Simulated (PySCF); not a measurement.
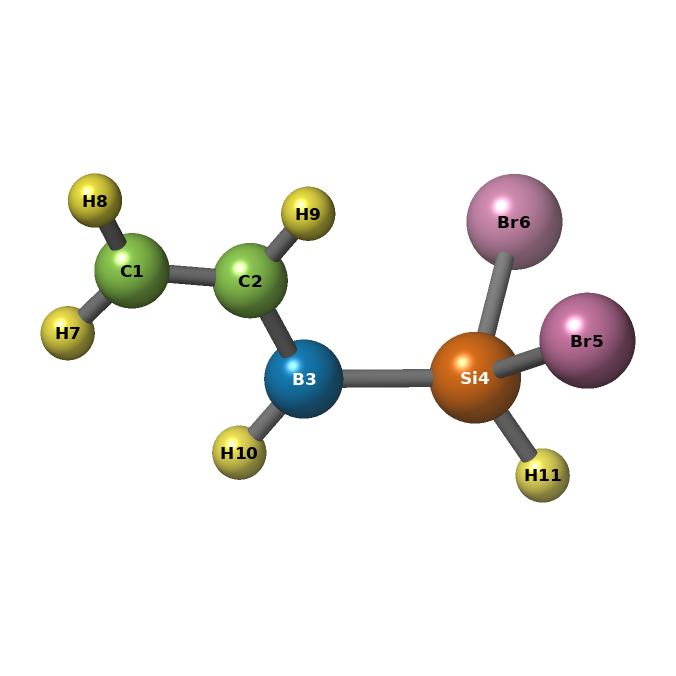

Computed geometry: GFN2-xTB optimisation. No frequency run is at hand to confirm it as a minimum. Properties computed with B3LYP/pcJ-1 (pcSseg-1 on Br) indirect spin-spin coupling, non-relativistic, gas phase (PySCF 2.14.0). Isotopes: 11B, 13C, 1H, 29Si.

Give the spin–spin coupling constants of these pairs, with the number of bonds between them: C2/B3, B3/Si4, B3/H10, Si4/H11, C1/B3, C2/Si4, B3/H9, B3/H11, Si4/H10, C1/Si4, B3/H8, B3/H7, Si4/H9.

| pair | bonds apart | J (Hz) |
| --- | --- | --- |
| C2, B3 | 1 | 65.4 |
| B3, Si4 | 1 | −115.1 |
| B3, H10 | 1 | 133.9 |
| Si4, H11 | 1 | −265.7 |
| C1, B3 | 2 | 4.6 |
| C2, Si4 | 2 | −5.6 |
| B3, H9 | 2 | 3.3 |
| B3, H11 | 2 | 17.9 |
| Si4, H10 | 2 | −32.7 |
| C1, Si4 | 3 | −11.3 |
| B3, H8 | 3 | 11.5 |
| B3, H7 | 3 | 7.7 |
| Si4, H9 | 3 | −7.1 |

The geometry is semi-empirical. Around B, Br, Si such bond lengths and angles can be off by a tenth of an ångström or more and by several degrees, and values that hang on the shape move with them.

Time and hardware: the PySCF run behind this (11 atoms in its input) needed 2 min of wall time on one thread of Arm Neoverse N1, with a peak memory of 0.99 GiB. The host was shared with other jobs, which can slow a run.
